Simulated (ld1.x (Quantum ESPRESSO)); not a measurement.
# A PAW potential for Tm, from input to tests

Do these settings give a usable potential? It is generated, then checked for transferability, scattering, ghosts and hardness.

The numbers are computed with ld1.x (Quantum ESPRESSO) 7.5 (PBE, scalar-relativistic, spin-unpolarised reference atom).

## 1. Starting point

The settings as typed:

```
element                 : thulium (Tm, Z = 69)
type                    : PAW
frozen core             : [Kr] 4d10
valence charge          : 23
reference configuration : 4f13 5s2 5p6 5d0 6s2 6p0
partial waves           : 5s (bound): rcut 1.60, rcutus 1.85 bohr; 6s (bound): rcut 1.60, rcutus 1.85 bohr; 5p (bound): rcut 2.00, rcutus 2.55 bohr; 6p (bound, empty): rcut 2.00, rcutus 2.55 bohr; 5d (bound, empty): rcut 2.25, rcutus 2.75 bohr; 5d channel at 1.4 Ry: rcut 2.25, rcutus 2.75 bohr; 4f (bound): rcut 0.60, rcutus 0.65 bohr; 4f channel at 1.6 Ry: rcut 0.60, rcutus 0.65 bohr
local potential         : all-electron potential smoothed inside 0.90 bohr (lloc = -1)
core correction         : Bessel-smoothed model core inside 0.30 bohr
augmentation charge     : BESSEL, radius 0.65 bohr
```

## 2. The generation run

Tm.in reads:

```
 &input
   title='Tm', zed=69., rel=1, dft='PBE', iswitch=3,
   config='[Xe] 4f13 5d0 6s2 6p0',
   nld=4, rlderiv=3.00, eminld=-6.0, emaxld=5.0, deld=0.02
 /
 &inputp
   pseudotype=3, lpaw=.true., tm=.true., lloc=-1, rcloc=0.90,
   nlcc=.true., new_core_ps=.true., rcore=0.30,
   which_augfun='BESSEL', rmatch_augfun=0.65,
   file_pseudopw='Tm.UPF', file_wfcaegen='ae.wfc', file_wfcncgen='nc.wfc', file_beta='beta', file_chi='chi', file_wfcusgen='us.wfc'
 /
8
5S  1  0   2.00   0.00  1.60  1.85  0.0
6S  2  0   2.00   0.00  1.60  1.85  0.0
5P  2  1   6.00   0.00  2.00  2.55  0.0
6P  3  1   0.00   0.00  2.00  2.55  0.0
5D  3  2   0.00   0.00  2.25  2.75  0.0
5D  3  2   0.00   1.40  2.25  2.75  0.0
4F  4  3  13.00   0.00  0.60  0.65  0.0
4F  4  3   0.00   1.60  0.60  0.65  0.0
 &test
   configts(1)='4f13 5s2 5p6 5d0 6s2 6p0'
 /
```

The run is started by

```sh
$ ld1.x < Tm.in > Tm.out
```

What the program wrote to Tm.out (without the banner and most projector matrices):

```text
     Program LD1 v.7.5
     --------------------------- All-electron run ----------------------------

     Tm
     scalar relativistic calculation

     atomic number is 69.00
     dft =PBE   lsd =0 sic =0 latt =0  beta=0.20 tr2=1.0E-14
     Exchange-correlation= PBE
                           (   1   4   3   4   0   0   0)
     mesh =1269 r(mesh) = 101.07810 a.u. xmin = -7.00 dx = 0.01250
     1 Ry =  13.60569312 eV, c = 137.03599908

     n l     nl                  e(Ry)          e(Ha)          e(eV)
     1 0     1S 1( 2.00)     -4357.8710     -2178.9355    -59291.8555
     2 0     2S 1( 2.00)      -735.2324      -367.6162    -10003.3462
     2 1     2P 1( 6.00)      -649.0993      -324.5496     -8831.4458
     3 0     3S 1( 2.00)      -165.2394       -82.6197     -2248.1968
     3 1     3P 1( 6.00)      -139.1623       -69.5812     -1893.3997
     4 0     4S 1( 2.00)       -32.5497       -16.2749      -442.8614
     4 1     4P 1( 6.00)       -23.9831       -11.9915      -326.3060
     3 2     3D 1(10.00)      -106.9927       -53.4964     -1455.7104
     5 0     5S 1( 2.00)        -3.9229        -1.9615       -53.3744
     5 1     5P 1( 6.00)        -1.9771        -0.9886       -26.9003
     4 2     4D 1(10.00)       -12.6128        -6.3064      -171.6056
     4 3     4F 1(13.00)        -0.2272        -0.1136        -3.0906
     5 2     5D 1( 0.00)        -0.0579        -0.0290        -0.7884
     6 0     6S 1( 2.00)        -0.2847        -0.1424        -3.8741
     6 1     6P 1( 0.00)        -0.0823        -0.0411        -1.1196

     final scf error:  8.8E-15 reached in  29 iterations

     Etot =  -27134.947358 Ry,  -13567.473679 Ha, -369189.766667 eV

     Ekin =   29498.065845 Ry,   14749.032923 Ha,  401341.631609 eV
     Encl =  -66698.679213 Ry,  -33349.339606 Ha, -907481.761078 eV
     Eh   =   10635.946522 Ry,    5317.973261 Ha,  144709.424448 eV
     Exc  =    -570.280512 Ry,    -285.140256 Ha,   -7759.061647 eV

     normalization and overlap integrals

     s(1S/1S) =  1.000000  <r> =   0.0200  <r2> =    0.0005  r(max) =   0.0126
     s(2S/2S) =  1.000000  <r> =   0.0849  <r2> =    0.0085  r(max) =   0.0718
     s(2P/2P) =  1.000000  <r> =   0.0754  <r2> =    0.0069  r(max) =   0.0588
     s(3S/3S) =  1.000000  <r> =   0.2209  <r2> =    0.0558  r(max) =   0.2026
     s(3P/3P) =  1.000000  <r> =   0.2203  <r2> =    0.0562  r(max) =   0.2001
     s(4S/4S) =  1.000000  <r> =   0.4978  <r2> =    0.2798  r(max) =   0.4623
     s(4P/4P) =  1.000000  <r> =   0.5284  <r2> =    0.3178  r(max) =   0.4860
     s(3D/3D) =  1.000000  <r> =   0.1999  <r2> =    0.0469  r(max) =   0.1638
     s(5S/5S) =  1.000000  <r> =   1.2303  <r2> =    1.7071  r(max) =   1.0952
     s(5P/5P) =  1.000000  <r> =   1.4735  <r2> =    2.4818  r(max) =   1.2566
     s(4D/4D) =  1.000000  <r> =   0.5716  <r2> =    0.3795  r(max) =   0.4983
     s(4F/4F) =  1.000001  <r> =   0.8112  <r2> =    0.9293  r(max) =   0.4983
     s(5D/5D) =  1.000000  <r> =   3.7898  <r2> =   19.1453  r(max) =   2.1242
     s(6S/6S) =  1.000000  <r> =   3.9716  <r2> =   18.0393  r(max) =   3.3314
     s(6P/6P) =  1.000000  <r> =   5.8760  <r2> =   40.1292  r(max) =   4.6688

     ------------------------ End of All-electron run ------------------------

     --------------------- Generating PAW atomic setup --------------------

      Generating local potential from pseudized AE potential:
      Matching radius rcloc =   0.9000

      Local pseudo, rcloc= 0.897 Estimated cut-off energy=    30.94 Ry

      Computing core charge for nlcc:

       r > 0.30 : true rho core
      Core charge pseudized with two Bessel functions
      Integrated core pseudo-charge :  37.48
      Wfc-us  5S rcutus= 1.851  Estimated cut-off energy=    15.76 Ry
      Wfc-us  6S rcutus= 1.851  Estimated cut-off energy=    31.05 Ry
      Wfc-us  5P rcutus= 2.562  Estimated cut-off energy=    13.15 Ry
      Wfc-us  6P rcutus= 2.562  Estimated cut-off energy=    24.61 Ry
      Wfc-us  5D rcutus= 2.762  Estimated cut-off energy=    14.70 Ry
      Wfc-us  5D rcutus= 2.762  Estimated cut-off energy=    26.04 Ry
      Wfc-us  4F rcutus= 0.648  Estimated cut-off energy=   368.07 Ry
      Wfc-us  4F rcutus= 0.648  Estimated cut-off energy=   374.07 Ry

     Required augmentation: BESSEL   radius:    0.650000
     Suggested rho cutoff for augmentation: 359.26 Ry

     Estimated PAW energy = -946.593023 Ryd

     The PAW screened D coefficients
    24.57606     9.28723     0.00000     0.00000     0.00000     0.00000
     0.00000     0.00000
     9.28723     3.50250     0.00000     0.00000     0.00000     0.00000
     0.00000     0.00000
     0.00000     0.00000     0.70214     1.64707     0.00000     0.00000
     0.00000     0.00000
     0.00000     0.00000     1.64707     1.24857     0.00000     0.00000
     0.00000     0.00000
     0.00000     0.00000     0.00000     0.00000     0.06681     0.27351
     0.00000     0.00000
     0.00000     0.00000     0.00000     0.00000     0.27351     0.40993
     0.00000     0.00000
     0.00000     0.00000     0.00000     0.00000     0.00000     0.00000
    -9.47437    -6.93121
     0.00000     0.00000     0.00000     0.00000     0.00000     0.00000
    -6.93121    -5.06677

     The PAW descreened D coefficients (US)
   -20.31717    -7.95395     0.00000     0.00000     0.00000     0.00000
     0.00000     0.00000
    -7.95395    -3.05944     0.00000     0.00000     0.00000     0.00000
     0.00000     0.00000
     0.00000     0.00000    24.77546    -8.51537     0.00000     0.00000
     0.00000     0.00000
     0.00000     0.00000    -8.51537    -8.60331     0.00000     0.00000
     0.00000     0.00000
     0.00000     0.00000     0.00000     0.00000     4.44186     0.56752
     0.00000     0.00000
     0.00000     0.00000     0.00000     0.00000     0.56752    -6.14385
     0.00000     0.00000
     0.00000     0.00000     0.00000     0.00000     0.00000     0.00000
    -1.63324    -1.05430
     0.00000     0.00000     0.00000     0.00000     0.00000     0.00000
    -1.05430    -0.58503

     ------------------- End of pseudopotential generation -------------------

     [... the all-electron block is printed once more ...]


     Computing logarithmic derivative in   2.99566
     Computing logarithmic derivative in   2.99566
     Computing the partial wave expansion
     R is outside the sphere for l=    0 j= 0.00
     R is outside the sphere for l=    0 j= 0.00
     R is outside the sphere for l=    1 j= 0.00
     R is outside the sphere for l=    1 j= 0.00
     R is outside the sphere for l=    2 j= 0.00
     R is outside the sphere for l=    2 j= 0.00
     R is outside the sphere for l=    3 j= 0.00
     R is outside the sphere for l=    3 j= 0.00

     ---------------------- Testing the pseudopotential ----------------------

     Tm
     scalar relativistic calculation

     atomic number is 69.00   valence charge is 23.00
     dft = SLA  PW   PBX  PBC   lsd =0 sic =0 latt =0  beta=0.20 tr2=1.0E-14
     mesh =1269 r(mesh) = 101.07810 xmin = -7.00 dx = 0.01250

     n l     nl             e AE (Ry)        e PS (Ry)    De AE-PS (Ry)
     4 3     4F   1(13.00)       -0.22716       -0.22713       -0.00003
     1 0     5S   1( 2.00)       -3.92295       -3.92358        0.00063
     2 1     5P   1( 6.00)       -1.97713       -1.97739        0.00025
     3 2     5D   1( 0.00)       -0.05795       -0.05807        0.00012
     2 0     6S   1( 2.00)       -0.28474       -0.28486        0.00011
     3 1     6P   1( 0.00)       -0.08229       -0.08236        0.00007

     eps = 1.9E-15  iter = 31

     Etot =  -27134.947358 Ry,  -13567.473679 Ha, -369189.766667 eV
     Etotps =  -946.592087 Ry,    -473.296043 Ha,  -12879.041443 eV

     Ekin =     801.507106 Ry,     400.753553 Ha,   10905.059727 eV
     Encl =   -1602.105874 Ry,    -801.052937 Ha,  -21797.760874 eV
     Ehrt =     424.289300 Ry,     212.144650 Ha,    5772.750016 eV
     Ecxc =    -570.282619 Ry,    -285.141310 Ha,   -7759.090311 eV
     (Ecc =    -246.420801 Ry,    -123.210401 Ha,   -3352.725798 eV)

     ---------------------- End of pseudopotential test ----------------------
```

Wall time 4.9 s (1 thread of Neoverse-N1, shared host). (Generation and the later configuration tests together.)

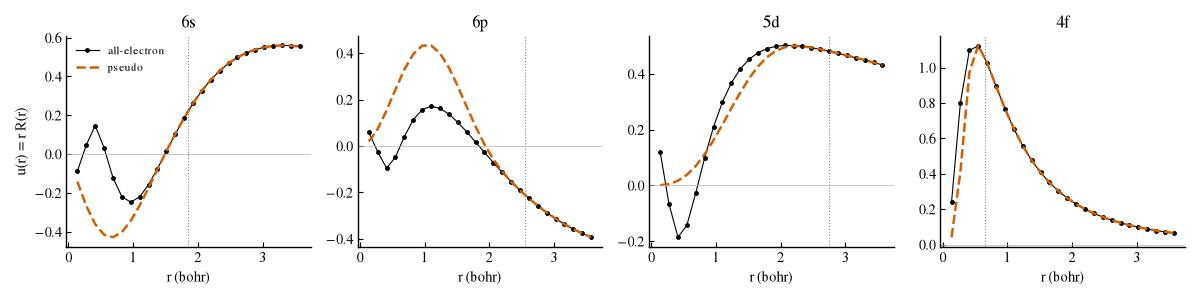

All-electron and pseudo partial waves (6s, 6p, 5d, 4f), with the matching radii dotted. The curves join 26 sampled radii, too few to resolve the innermost nodes.

## 3. Testing the new file in other configurations

Tm.test.in reads:

```
 &input
   title='Tm', zed=69., rel=1, dft='PBE', iswitch=2,
   config='[Xe] 4f13 5d0 6s2 6p0'
 /
 &test
   file_pseudo='Tm.UPF', nconf=8,
   configts(1)='4f13 5s2 5p6 5d0 6s2 6p0',
   configts(2)='4f13 5s2 5p6 5d0 6s1 6p0',
   configts(3)='4f13 5s2 5p6 5d0 6s0 6p0',
   configts(4)='4f12 5s2 5p6 5d0 6s0 6p0',
   configts(5)='4f14 5s2 5p6 5d0 6s0 6p0',
   configts(6)='4f13 5s2 5p6 5d1 6s1 6p0',
   configts(7)='4f13 5s2 5p6 5d0 6s0 6p1',
   configts(8)='4f12 5s2 5p6 5d1 6s1 6p0'
 /
```

The run is started by

```sh
$ ld1.x < Tm.test.in > Tm.test.out
```

Tm.test.out, the pseudopotential blocks, each with the warnings that came before it:

```text
     ---------------------- Testing the pseudopotential ----------------------

     Tm
     scalar relativistic calculation

     atomic number is 69.00   valence charge is 23.00
     dft =SLA  PW   PBX  PBC   lsd =0 sic =0 latt =0  beta=0.20 tr2=1.0E-14
     mesh =1269 r(mesh) = 101.07810 xmin = -7.00 dx = 0.01250

     n l     nl             e AE (Ry)        e PS (Ry)    De AE-PS (Ry)
     4 3     4F   1(13.00)       -0.22716       -0.22713       -0.00003
     1 0     5S   1( 2.00)       -3.92295       -3.92358        0.00063
     2 1     5P   1( 6.00)       -1.97713       -1.97739        0.00025
     3 2     5D   1( 0.00)       -0.05795       -0.05807        0.00012
     2 0     6S   1( 2.00)       -0.28474       -0.28486        0.00011
     3 1     6P   1( 0.00)       -0.08229       -0.08236        0.00007

     eps = 5.1E-15  iter = 31

     Etot =  -27134.947358 Ry,  -13567.473679 Ha, -369189.766667 eV
     Etotps =  -946.592087 Ry,    -473.296044 Ha,  -12879.041452 eV

     Ekin =     801.507092 Ry,     400.753546 Ha,   10905.059528 eV
     Encl =   -1602.105860 Ry,    -801.052930 Ha,  -21797.760678 eV
     Ehrt =     424.289300 Ry,     212.144650 Ha,    5772.750006 eV
     Ecxc =    -570.282619 Ry,    -285.141310 Ha,   -7759.090308 eV
     (Ecc =    -246.420801 Ry,    -123.210401 Ha,   -3352.725798 eV)

     ---------------------- End of pseudopotential test ----------------------

     ---------------------- Testing the pseudopotential ----------------------

     Tm
     [...]
     n l     nl             e AE (Ry)        e PS (Ry)    De AE-PS (Ry)
     4 3     4F   1(13.00)       -0.71642       -0.69285       -0.02357  !
     1 0     5S   1( 2.00)       -4.41771       -4.44545        0.02774  !
     2 1     5P   1( 6.00)       -2.47088       -2.47542        0.00454
     3 2     5D   1( 0.00)       -0.48238       -0.48642        0.00404
     2 0     6S   1( 1.00)       -0.67366       -0.67900        0.00535  !
     3 1     6P   1( 0.00)       -0.40459       -0.40944        0.00486

     eps = 4.6E-15  iter =126

     Etot =  -27134.472786 Ry,  -13567.236393 Ha, -369183.309784 eV
     Etotps =  -946.115077 Ry,    -473.057539 Ha,  -12872.551403 eV
     dEtot_ae =       0.474572 Ry
     dEtot_ps =       0.477010 Ry,   Delta E=      -0.002438 Ry

     [...]
     ---------------------- End of pseudopotential test ----------------------

     Warning: convergence not achieved
     Warning: n=1, l=0 expected 0 nodes, found 1
     Warning: n=2, l=1 expected 0 nodes, found 1
     Warning: n=4, l=3 expected 0 nodes, found 2
     ---------------------- Testing the pseudopotential ----------------------

     Tm
     [...]
     n l     nl             e AE (Ry)        e PS (Ry)    De AE-PS (Ry)
     4 3     4F   1(13.00)       -1.29020       -1.22636       -0.06384  !
     1 0     5S   1( 2.00)       -4.99841       -5.02734        0.02892  !
     2 1     5P   1( 6.00)       -3.04736       -3.06160        0.01424  !
     3 2     5D   1( 0.00)       -0.98717       -1.00986        0.02268  !
     2 0     6S   1( 0.00)       -1.10751       -1.13128        0.02376  !
     3 1     6P   1( 0.00)       -0.76244       -0.80003        0.03759  !

     eps = 9.4E-03  iter =201

     Etot =  -27133.583487 Ry,  -13566.791744 Ha, -369171.210254 eV
     Etotps =  -944.897000 Ry,    -472.448500 Ha,  -12855.978617 eV
     dEtot_ae =       1.363871 Ry
     dEtot_ps =       1.695087 Ry,   Delta E=      -0.331216 Ry

     [...]
     ---------------------- End of pseudopotential test ----------------------
```

6 tests gave no usable energy difference (4f13 5s2 5p6 5d0 6s0 6p0; 4f12 5s2 5p6 5d0 6s0 6p0; 4f14 5s2 5p6 5d0 6s0 6p0; 4f13 5s2 5p6 5d1 6s1 6p0; others); the test run stopped with "negative rho".

The tests as a table, with energies relative to 4f13 5s2 5p6 5d0 6s2 6p0.

```csv
valence configuration,charge,ΔE all-electron (eV),error AE − PS (meV)
4f13 5s2 5p6 5d0 6s1 6p0,+1,6.457,-33
```

## 4. Scattering by logarithmic derivatives

Taken from the files of the generation run. The phase is arctan(r·u′/u) with u = r·R, unwrapped, with energies in Ry. A pole is an energy at which the radial function vanishes at the test radius. The pseudo phase is shifted by a multiple of π to meet the all-electron one at the reference energy. Levels narrower than the energy grid can be missing from the poles. Left out: s, p, d, where the overlap operator is not positive , so their phases aren't trusted. The last column is the largest difference on the grid between −1 and +1 Ry.

```tsv
channel	radius (bohr)	reference (Ry)	poles AE	poles PS	window around the reference with phases within 0.05 rad (Ry)	largest difference near zero (rad)
f	3.00	-0.23	-0.20, 3.45	-0.20, 3.44	the whole range	0.000
```

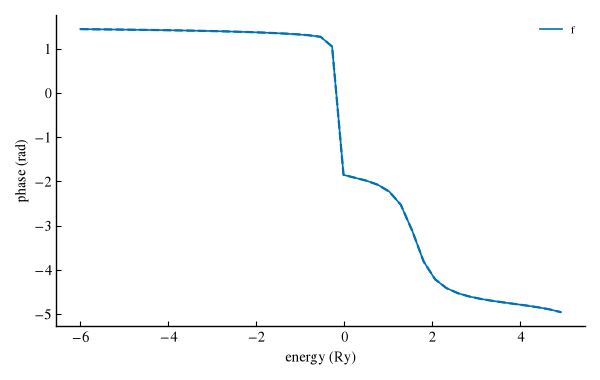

All-electron (solid) and pseudo (dashed) phases against energy.

## 5. Cutoff and ghost test in a Bessel basis

This step uses the generator's waves and projectors in a separate script. Basis: spherical Bessel functions vanishing at 20 bohr, q² up to the cutoff; potential fixed at the reference.

No cutoffs are read. The overlap operator is not positive in s, p, d (lowest eigenvalue -1.043), so the test is not defined there. The ghost test is not conclusive.

## 6. Results

| quantity | value |
| --- | --- |
| cutoffs | not determined |
| bound ghosts | not determined |
| largest test error (AE − PS) | -33 meV, for 4f13 5s2 5p6 5d0 6s1 6p0 (6 tests unsolved) |
| largest phase difference near zero energy, channels read | 0.000 rad |
| lowest eigenvalue of the overlap (Bessel basis) | -1.043 (p) |

**Reading.** The overlap operator is not positive definite in s, p, d, so a plane-wave run would break down once the basis is large enough. The worst unpolarised test, 4f13 5s2 5p6 5d0 6s1 6p0, is off by 33 meV on 6.5 eV; by total energies transferability rates as fair where solved. The test run broke off, so later configurations gave nothing; the verdict rests on few tests. No cutoffs are read. Ghosts could not be judged. Near zero energy the phases of the channels with partial waves that could be evaluated agree within 0.001 rad. All of this concerns the isolated atom, not yet a solid.
